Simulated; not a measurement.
# Run report: C2H8O2Si, molecular dynamics (part 1 of 3)

C2H8O2Si, computed with RKS r2SCAN/6-31G*.

It belongs to a series of runs on one base structure; here: dynamics from the highest image of the converged band. Figures and captions count atoms from 1; the log counts them from 0 in places.

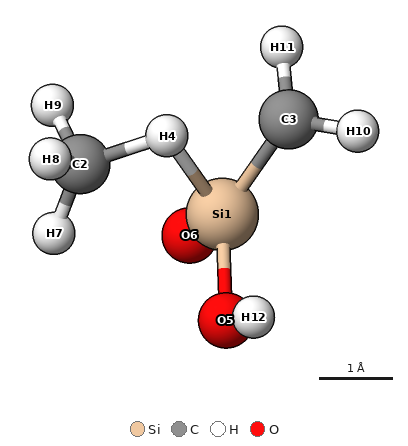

Figure 1. The input geometry (ball-and-stick view, seen at a tilt; atoms are numbered from 1 in the order of the input).

## Summary

```tsv
quantity	value
outcome	finished
mean temperature over the second half	950 K
trajectory	200 steps, 100 fs
ensemble	nve
temperature in the input	300.0 K
time step	0.5 fs
potential energy (last step)	−14171.3546 eV
mean-field energy (last step)	−14171.3546 eV
largest force (length of the vector) (last step)	2.623 eV/Å
hardware	2 threads of Arm Neoverse V1, 24 GiB of memory available, shared host
wall time	12 min (CPU time 23 min)
peak memory	0.17 GiB
```

## Remarks

So short a trajectory is not equilibrated.

## The input
```yaml
crystal:
  periodic: [false, false, false]
  atoms:
    - { symbol: Si, position_ang: [-0.373798, -0.443999, -0.412649] }
    - { symbol: C, position_ang: [1.108008, 1.083436, 0.017149] }
    - { symbol: C, position_ang: [-0.812986, -0.771964, 1.24835] }
    - { symbol: H, position_ang: [0.184164, 0.577174, 0.820403] }
    - { symbol: O, position_ang: [-1.436991, 0.426108, -1.325771] }
    - { symbol: O, position_ang: [0.586738, -1.278798, -1.470344] }
    - { symbol: H, position_ang: [1.144351, 1.226471, -1.071374] }
    - { symbol: H, position_ang: [0.964653, 2.087386, 0.437901] }
    - { symbol: H, position_ang: [2.063985, 0.669169, 0.349515] }
    - { symbol: H, position_ang: [-1.846434, -0.941275, 1.554723] }
    - { symbol: H, position_ang: [-0.081167, -1.266934, 1.891478] }
    - { symbol: H, position_ang: [-2.128658, 0.852149, -0.799875] }
    - { symbol: H, position_ang: [0.628233, -2.218921, -1.239605] }
basis:
  gaussian: { orbitals: "6-31G*" }
hamiltonian:
  xc: r2scan
md:
  timestep: 0.5
  n_steps: 200
  ensemble: nve
  temperature: 300.0
  initial_velocities: maxwell_boltzmann
  seed: 3483
```

Run as:
```bash
dft run input.yaml --threads 2 --pin off --max-ram 3072MiB --backend cpu --events-out ev --progress --plain --runs-dir out
```

## Output
```
Engine: dft, aarch64-unknown-linux-gnu
Functional definition: r2SCAN
  parameter k0 = 0.174
  parameter k1 = 0.065
  parameter a1 = 4.9479
  exchange = r2scan_x(k0 = k0, k1 = k1, a1 = a1)
  correlation = r2scan_c
1170 factors; their error is unknown
mean field evaluation 1: about -14155.7036 eV, gradient 8.6e1 eV
mean field evaluation 2: about -14138.9569 eV, gradient 1.2e2 eV
mean field evaluation 4: about -14170.4533 eV, gradient 5.3e0 eV
mean field evaluation 8: about -14170.5296 eV, gradient 1.9e-1 eV
mean field evaluation 16: about -14170.4517 eV, gradient 1.8e-4 eV
mean field -14170.45173436 eV, -520.7544961607 hartree, gradient 1.1e-5 eV, S^2 0.000000; 0 other end points of the search recorded, 0 dependent functions left out
the calculation of the forces begins
reference -14170.45174335 eV, -520.7544964911 hartree; 25, 25 occupied and 70, 70 virtual orbitals, 1170 factors
md step     0: t =     0.00 fs  T =   300.0 K  F+E_penalty+E_count = -14170.45173436 eV  E_kin = 0.426558 eV  conserved = -14170.02517637 eV  (29 SCF iters)
these checks for a lower state are left out or cut short: starts, cluster_reference, orbital_swaps, neighbouring_geometries, increment
1170 factors; their error is unknown
mean field -14170.44449943 eV, -520.7542302818 hartree, gradient 8.5e-6 eV, S^2 0.000000; 0 other end points of the search recorded, 0 dependent functions left out
the calculation of the forces begins
reference -14170.44450843 eV, -520.7542306126 hartree; 25, 25 occupied and 70, 70 virtual orbitals, 1170 factors
md step     1: t =     0.50 fs  T =   295.0 K  F+E_penalty+E_count = -14170.44449943 eV  E_kin = 0.419467 eV  conserved = -14170.02503268 eV  (32 SCF iters)
[... from here on the SCF iterations and repeated set-up lines of each step are left out, up to the last step ...]
md step     2: t =     1.00 fs  T =   281.6 K  F+E_penalty+E_count = -14170.42515746 eV  E_kin = 0.400441 eV  conserved = -14170.02471616 eV  (33 SCF iters)
md step     3: t =     1.50 fs  T =   263.2 K  F+E_penalty+E_count = -14170.39858408 eV  E_kin = 0.374248 eV  conserved = -14170.02433600 eV  (32 SCF iters)
md step     4: t =     2.00 fs  T =   243.9 K  F+E_penalty+E_count = -14170.37072395 eV  E_kin = 0.346723 eV  conserved = -14170.02400054 eV  (32 SCF iters)
md step     5: t =     2.50 fs  T =   227.2 K  F+E_penalty+E_count = -14170.34687661 eV  E_kin = 0.323086 eV  conserved = -14170.02379072 eV  (31 SCF iters)
md step     6: t =     3.00 fs  T =   215.7 K  F+E_penalty+E_count = -14170.33039303 eV  E_kin = 0.306647 eV  conserved = -14170.02374653 eV  (31 SCF iters)
md step     7: t =     3.50 fs  T =   209.7 K  F+E_penalty+E_count = -14170.32201333 eV  E_kin = 0.298148 eV  conserved = -14170.02386575 eV  (31 SCF iters)
md step     8: t =     4.00 fs  T =   208.0 K  F+E_penalty+E_count = -14170.31988920 eV  E_kin = 0.295780 eV  conserved = -14170.02410909 eV  (32 SCF iters)
md step     9: t =     4.50 fs  T =   208.0 K  F+E_penalty+E_count = -14170.32021270 eV  E_kin = 0.295804 eV  conserved = -14170.02440897 eV  (32 SCF iters)
md step    10: t =     5.00 fs  T =   206.5 K  F+E_penalty+E_count = -14170.31830807 eV  E_kin = 0.293628 eV  conserved = -14170.02468050 eV  (32 SCF iters)
md step    11: t =     5.50 fs  T =   200.6 K  F+E_penalty+E_count = -14170.31000642 eV  E_kin = 0.285173 eV  conserved = -14170.02483354 eV  (32 SCF iters)
md step    12: t =     6.00 fs  T =   188.7 K  F+E_penalty+E_count = -14170.29306715 eV  E_kin = 0.268271 eV  conserved = -14170.02479608 eV  (32 SCF iters)
md step    13: t =     6.50 fs  T =   171.4 K  F+E_penalty+E_count = -14170.26827356 eV  E_kin = 0.243728 eV  conserved = -14170.02454578 eV  (32 SCF iters)
md step    14: t =     7.00 fs  T =   151.6 K  F+E_penalty+E_count = -14170.23970994 eV  E_kin = 0.215568 eV  conserved = -14170.02414170 eV  (32 SCF iters)
md step    15: t =     7.50 fs  T =   133.7 K  F+E_penalty+E_count = -14170.21378107 eV  E_kin = 0.190056 eV  conserved = -14170.02372483 eV  (32 SCF iters)
md step    16: t =     8.00 fs  T =   122.0 K  F+E_penalty+E_count = -14170.19699420 eV  E_kin = 0.173523 eV  conserved = -14170.02347075 eV  (31 SCF iters)
md step    17: t =     8.50 fs  T =   119.4 K  F+E_penalty+E_count = -14170.19327077 eV  E_kin = 0.169770 eV  conserved = -14170.02350102 eV  (33 SCF iters)
md step    18: t =     9.00 fs  T =   125.4 K  F+E_penalty+E_count = -14170.20211738 eV  E_kin = 0.178308 eV  conserved = -14170.02380911 eV  (29 SCF iters)
md step    19: t =     9.50 fs  T =   136.8 K  F+E_penalty+E_count = -14170.21872995 eV  E_kin = 0.194469 eV  conserved = -14170.02426075 eV  (32 SCF iters)
md step    20: t =    10.00 fs  T =   148.6 K  F+E_penalty+E_count = -14170.23602726 eV  E_kin = 0.211359 eV  conserved = -14170.02466862 eV  (32 SCF iters)
md step    21: t =    10.50 fs  T =   156.6 K  F+E_penalty+E_count = -14170.24751534 eV  E_kin = 0.222629 eV  conserved = -14170.02488620 eV  (32 SCF iters)
md step    22: t =    11.00 fs  T =   158.0 K  F+E_penalty+E_count = -14170.24958159 eV  E_kin = 0.224720 eV  conserved = -14170.02486148 eV  (32 SCF iters)
md step    23: t =    11.50 fs  T =   153.1 K  F+E_penalty+E_count = -14170.24237235 eV  E_kin = 0.217738 eV  conserved = -14170.02463458 eV  (31 SCF iters)
md step    24: t =    12.00 fs  T =   144.1 K  F+E_penalty+E_count = -14170.22923275 eV  E_kin = 0.204930 eV  conserved = -14170.02430309 eV  (32 SCF iters)
md step    25: t =    12.50 fs  T =   134.5 K  F+E_penalty+E_count = -14170.21522782 eV  E_kin = 0.191250 eV  conserved = -14170.02397747 eV  (32 SCF iters)
md step    26: t =    13.00 fs  T =   127.8 K  F+E_penalty+E_count = -14170.20541639 eV  E_kin = 0.181669 eV  conserved = -14170.02374762 eV  (31 SCF iters)
md step    27: t =    13.50 fs  T =   126.4 K  F+E_penalty+E_count = -14170.20341480 eV  E_kin = 0.179750 eV  conserved = -14170.02366465 eV  (32 SCF iters)
md step    28: t =    14.00 fs  T =   131.4 K  F+E_penalty+E_count = -14170.21055601 eV  E_kin = 0.186819 eV  conserved = -14170.02373733 eV  (32 SCF iters)
md step    29: t =    14.50 fs  T =   141.9 K  F+E_penalty+E_count = -14170.22572348 eV  E_kin = 0.201786 eV  conserved = -14170.02393743 eV  (32 SCF iters)
md step    30: t =    15.00 fs  T =   155.8 K  F+E_penalty+E_count = -14170.24578566 eV  E_kin = 0.221575 eV  conserved = -14170.02421033 eV  (32 SCF iters)
md step    31: t =    15.50 fs  T =   170.2 K  F+E_penalty+E_count = -14170.26648089 eV  E_kin = 0.241998 eV  conserved = -14170.02448262 eV  (33 SCF iters)
md step    32: t =    16.00 fs  T =   182.1 K  F+E_penalty+E_count = -14170.28359988 eV  E_kin = 0.258926 eV  conserved = -14170.02467352 eV  (31 SCF iters)
md step    33: t =    16.50 fs  T =   189.6 K  F+E_penalty+E_count = -14170.29427553 eV  E_kin = 0.269565 eV  conserved = -14170.02471055 eV  (32 SCF iters)
md step    34: t =    17.00 fs  T =   192.4 K  F+E_penalty+E_count = -14170.29810220 eV  E_kin = 0.273546 eV  conserved = -14170.02455617 eV  (32 SCF iters)
md step    35: t =    17.50 fs  T =   192.3 K  F+E_penalty+E_count = -14170.29767027 eV  E_kin = 0.273433 eV  conserved = -14170.02423730 eV  (32 SCF iters)
md step    36: t =    18.00 fs  T =   192.9 K  F+E_penalty+E_count = -14170.29808036 eV  E_kin = 0.274221 eV  conserved = -14170.02385909 eV  (32 SCF iters)
md step    37: t =    18.50 fs  T =   198.1 K  F+E_penalty+E_count = -14170.30527427 eV  E_kin = 0.281696 eV  conserved = -14170.02357809 eV  (29 SCF iters)
md step    38: t =    19.00 fs  T =   211.1 K  F+E_penalty+E_count = -14170.32362828 eV  E_kin = 0.300096 eV  conserved = -14170.02353251 eV  (32 SCF iters)
md step    39: t =    19.50 fs  T =   232.2 K  F+E_penalty+E_count = -14170.35387248 eV  E_kin = 0.330107 eV  conserved = -14170.02376537 eV  (31 SCF iters)
md step    40: t =    20.00 fs  T =   259.0 K  F+E_penalty+E_count = -14170.39247240 eV  E_kin = 0.368278 eV  conserved = -14170.02419396 eV  (30 SCF iters)
md step    41: t =    20.50 fs  T =   287.1 K  F+E_penalty+E_count = -14170.43289513 eV  E_kin = 0.408238 eV  conserved = -14170.02465696 eV  (30 SCF iters)
md step    42: t =    21.00 fs  T =   311.6 K  F+E_penalty+E_count = -14170.46808798 eV  E_kin = 0.443090 eV  conserved = -14170.02499803 eV  (30 SCF iters)
md step    43: t =    21.50 fs  T =   329.0 K  F+E_penalty+E_count = -14170.49289192 eV  E_kin = 0.467754 eV  conserved = -14170.02513779 eV  (30 SCF iters)
md step    44: t =    22.00 fs  T =   337.8 K  F+E_penalty+E_count = -14170.50533182 eV  E_kin = 0.480246 eV  conserved = -14170.02508586 eV  (30 SCF iters)
md step    45: t =    22.50 fs  T =   338.7 K  F+E_penalty+E_count = -14170.50654682 eV  E_kin = 0.481643 eV  conserved = -14170.02490417 eV  (30 SCF iters)
md step    46: t =    23.00 fs  T =   334.2 K  F+E_penalty+E_count = -14170.49986569 eV  E_kin = 0.475209 eV  conserved = -14170.02465680 eV  (30 SCF iters)
md step    47: t =    23.50 fs  T =   327.3 K  F+E_penalty+E_count = -14170.48977623 eV  E_kin = 0.465396 eV  conserved = -14170.02438035 eV  (30 SCF iters)
md step    48: t =    24.00 fs  T =   321.5 K  F+E_penalty+E_count = -14170.48123275 eV  E_kin = 0.457136 eV  conserved = -14170.02409698 eV  (30 SCF iters)
md step    49: t =    24.50 fs  T =   320.2 K  F+E_penalty+E_count = -14170.47914984 eV  E_kin = 0.455295 eV  conserved = -14170.02385471 eV  (30 SCF iters)
md step    50: t =    25.00 fs  T =   326.2 K  F+E_penalty+E_count = -14170.48754980 eV  E_kin = 0.463801 eV  conserved = -14170.02374872 eV  (31 SCF iters)
md step    51: t =    25.50 fs  T =   340.6 K  F+E_penalty+E_count = -14170.50811537 eV  E_kin = 0.484237 eV  conserved = -14170.02387840 eV  (31 SCF iters)
md step    52: t =    26.00 fs  T =   361.9 K  F+E_penalty+E_count = -14170.53879386 eV  E_kin = 0.514536 eV  conserved = -14170.02425797 eV  (31 SCF iters)
md step    53: t =    26.50 fs  T =   386.1 K  F+E_penalty+E_count = -14170.57371189 eV  E_kin = 0.548948 eV  conserved = -14170.02476427 eV  (30 SCF iters)
md step    54: t =    27.00 fs  T =   407.9 K  F+E_penalty+E_count = -14170.60509906 eV  E_kin = 0.579913 eV  conserved = -14170.02518604 eV  (31 SCF iters)
md step    55: t =    27.50 fs  T =   422.8 K  F+E_penalty+E_count = -14170.62649158 eV  E_kin = 0.601152 eV  conserved = -14170.02533929 eV  (31 SCF iters)
md step    56: t =    28.00 fs  T =   429.3 K  F+E_penalty+E_count = -14170.63551429 eV  E_kin = 0.610351 eV  conserved = -14170.02516364 eV  (31 SCF iters)
md step    57: t =    28.50 fs  T =   429.1 K  F+E_penalty+E_count = -14170.63479709 eV  E_kin = 0.610050 eV  conserved = -14170.02474669 eV  (29 SCF iters)
md step    58: t =    29.00 fs  T =   426.5 K  F+E_penalty+E_count = -14170.63065719 eV  E_kin = 0.606383 eV  conserved = -14170.02427386 eV  (31 SCF iters)
md step    59: t =    29.50 fs  T =   426.4 K  F+E_penalty+E_count = -14170.63028551 eV  E_kin = 0.606348 eV  conserved = -14170.02393772 eV  (31 SCF iters)
md step    60: t =    30.00 fs  T =   432.5 K  F+E_penalty+E_count = -14170.63881007 eV  E_kin = 0.614962 eV  conserved = -14170.02384816 eV  (31 SCF iters)
md step    61: t =    30.50 fs  T =   445.6 K  F+E_penalty+E_count = -14170.65760316 eV  E_kin = 0.633616 eV  conserved = -14170.02398736 eV  (31 SCF iters)
md step    62: t =    31.00 fs  T =   464.4 K  F+E_penalty+E_count = -14170.68452534 eV  E_kin = 0.660292 eV  conserved = -14170.02423288 eV  (31 SCF iters)
md step    63: t =    31.50 fs  T =   486.2 K  F+E_penalty+E_count = -14170.71574828 eV  E_kin = 0.691310 eV  conserved = -14170.02443862 eV  (31 SCF iters)
md step    64: t =    32.00 fs  T =   508.8 K  F+E_penalty+E_count = -14170.74796859 eV  E_kin = 0.723451 eV  conserved = -14170.02451730 eV  (31 SCF iters)
md step    65: t =    32.50 fs  T =   531.2 K  F+E_penalty+E_count = -14170.77977186 eV  E_kin = 0.755295 eV  conserved = -14170.02447702 eV  (31 SCF iters)
md step    66: t =    33.00 fs  T =   553.6 K  F+E_penalty+E_count = -14170.81157721 eV  E_kin = 0.787177 eV  conserved = -14170.02439998 eV  (31 SCF iters)
md step    67: t =    33.50 fs  T =   576.8 K  F+E_penalty+E_count = -14170.84447083 eV  E_kin = 0.820090 eV  conserved = -14170.02438097 eV  (31 SCF iters)
md step    68: t =    34.00 fs  T =   600.9 K  F+E_penalty+E_count = -14170.87881299 eV  E_kin = 0.854346 eV  conserved = -14170.02446692 eV  (30 SCF iters)
md step    69: t =    34.50 fs  T =   625.2 K  F+E_penalty+E_count = -14170.91353902 eV  E_kin = 0.888916 eV  conserved = -14170.02462290 eV  (30 SCF iters)
md step    70: t =    35.00 fs  T =   648.4 K  F+E_penalty+E_count = -14170.94667190 eV  E_kin = 0.921929 eV  conserved = -14170.02474278 eV  (31 SCF iters)
md step    71: t =    35.50 fs  T =   669.7 K  F+E_penalty+E_count = -14170.97686701 eV  E_kin = 0.952158 eV  conserved = -14170.02470930 eV  (31 SCF iters)
md step    72: t =    36.00 fs  T =   689.6 K  F+E_penalty+E_count = -14171.00505443 eV  E_kin = 0.980563 eV  conserved = -14170.02449146 eV  (31 SCF iters)
md step    73: t =    36.50 fs  T =   710.7 K  F+E_penalty+E_count = -14171.03476885 eV  E_kin = 1.010557 eV  conserved = -14170.02421227 eV  (32 SCF iters)
md step    74: t =    37.00 fs  T =   735.8 K  F+E_penalty+E_count = -14171.07024390 eV  E_kin = 1.046143 eV  conserved = -14170.02410049 eV  (31 SCF iters)
md step    75: t =    37.50 fs  T =   765.7 K  F+E_penalty+E_count = -14171.11308772 eV  E_kin = 1.088780 eV  conserved = -14170.02430800 eV  (32 SCF iters)
md step    76: t =    38.00 fs  T =   798.5 K  F+E_penalty+E_count = -14171.16015389 eV  E_kin = 1.135400 eV  conserved = -14170.02475361 eV  (29 SCF iters)
md step    77: t =    38.50 fs  T =   829.6 K  F+E_penalty+E_count = -14171.20477583 eV  E_kin = 1.179607 eV  conserved = -14170.02516851 eV  (32 SCF iters)
md step    78: t =    39.00 fs  T =   854.8 K  F+E_penalty+E_count = -14171.24069224 eV  E_kin = 1.215382 eV  conserved = -14170.02531070 eV  (31 SCF iters)
md step    79: t =    39.50 fs  T =   872.4 K  F+E_penalty+E_count = -14171.26562947 eV  E_kin = 1.240495 eV  conserved = -14170.02513457 eV  (31 SCF iters)
md step    80: t =    40.00 fs  T =   884.2 K  F+E_penalty+E_count = -14171.28203868 eV  E_kin = 1.257247 eV  conserved = -14170.02479162 eV  (32 SCF iters)
md step    81: t =    40.50 fs  T =   893.5 K  F+E_penalty+E_count = -14171.29493898 eV  E_kin = 1.270446 eV  conserved = -14170.02449323 eV  (32 SCF iters)
md step    82: t =    41.00 fs  T =   903.3 K  F+E_penalty+E_count = -14171.30879451 eV  E_kin = 1.284424 eV  conserved = -14170.02437055 eV  (32 SCF iters)
md step    83: t =    41.50 fs  T =   915.1 K  F+E_penalty+E_count = -14171.32550736 eV  E_kin = 1.301091 eV  conserved = -14170.02441592 eV  (32 SCF iters)
md step    84: t =    42.00 fs  T =   928.3 K  F+E_penalty+E_count = -14171.34442821 eV  E_kin = 1.319898 eV  conserved = -14170.02453006 eV  (33 SCF iters)
md step    85: t =    42.50 fs  T =   941.8 K  F+E_penalty+E_count = -14171.36377409 eV  E_kin = 1.339162 eV  conserved = -14170.02461216 eV  (31 SCF iters)
md step    86: t =    43.00 fs  T =   954.7 K  F+E_penalty+E_count = -14171.38211430 eV  E_kin = 1.357484 eV  conserved = -14170.02462987 eV  (31 SCF iters)
md step    87: t =    43.50 fs  T =   966.5 K  F+E_penalty+E_count = -14171.39891141 eV  E_kin = 1.374291 eV  conserved = -14170.02462088 eV  (31 SCF iters)
```
